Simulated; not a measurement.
# HgIr2: a trial structure relaxed

Aim: relax HgIr2 from this start, cadmium chloride type (R-3m, No. 166), and see where it ends.

Computed with an electronic-structure code (DFT PBE, scalar-relativistic, plane waves, PAW, unless a step's input says otherwise).

## 1. The structure to begin with

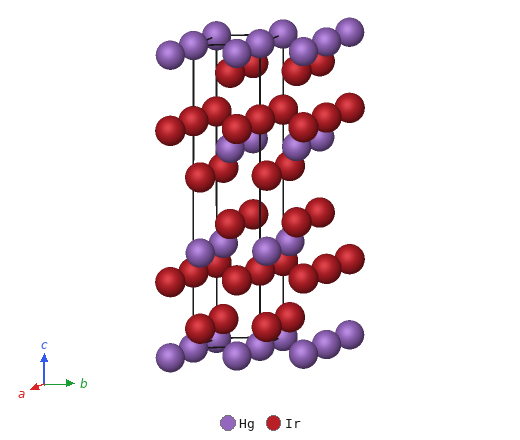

The starting structure, seen slightly off an axis (mercury purple, iridium red). 2×2×1 cells are drawn. Atoms on the faces are drawn again on the opposite ones. The cell drawn here is the conventional one.

Structure file:

```xyz
3
Lattice="1.7249 0.9958 5.2095 -1.7249 0.9958 5.2095 0.0000 -1.9917 5.2095" Properties=species:S:1:pos:R:3 pbc="T T T"
Hg    0.0000    0.0000    0.0000
Ir    0.0000    0.0000   11.7214
Ir    0.0000    0.0000    3.9071
```

## 2. Probe: one point at the start

input.yaml reads:

```yaml
crystal:
  lattice:
    - [1.7248612666, 0.9958491166, 5.2095222667]
    - [-1.7248612666, 0.9958491166, 5.2095222667]
    - [0.0, -1.9916982331, 5.2095222667]
  atoms:
    - { symbol: Hg, position: [0.0, 0.0, 0.0] }
    - { symbol: Ir, position: [0.75, 0.75, 0.75] }
    - { symbol: Ir, position: [0.25, 0.25, 0.25] }
basis:
  ecutwfc: 420
kpoints:
  mp_grid: { grid: [6, 6, 6] }
hamiltonian:
  xc: pbe
scf:
  occupations: { method: gaussian, width: 0.1 }
  lower_state_search: "off"
output:
  forces: true
  stress: true
  eigenvalues: true
```

On the command line:

```bash
$ dft run input.yaml --threads 1 --pin off --max-ram 2560MiB --backend cpu --events-out ev --progress --plain --runs-dir out
```

Log, shortened:

```text
[...]
SCF converged after 7 iterations
Free energy (F): -37675.747299 eV
[...]
E sigma→0 (E₀):  -37675.735650 eV
Entropy (-TS):   -0.023298 eV (-7.766 meV/atom)
Fermi energy:    19.223872 eV
[...]
--- Forces (eV/Å), atoms counted from 1 ---
  atom   1  Hg     0.00000000     0.00000000    -0.00000000
  atom   2  Ir     0.00000000     0.00000000     8.72068968
  atom   3  Ir     0.00000000    -0.00000000    -8.72068968
[...]
--- Stress (GPa, compression-positive) ---
       52.882388       0.000000       0.000000
        0.000000      52.882388      -0.000000
        0.000000      -0.000000      37.268309
  P = ⅓ Tr σ = 47.6777 GPa (476.777 kbar)
--- Band table (eV; the first three rows and the last of 32) ---
[...]
```

Wall time 1.6 s (1 thread of AMD EPYC 9B14 (Zen 4), shared host); peak memory 0.41 GiB.

The probe gives pressure 47.7 GPa, largest force 8.72 eV/Å, gap on this mesh none (metal). Stress or forces are large, so a loose relaxation on a coarse mesh comes first.

(Part 1 of 3 ends here.)
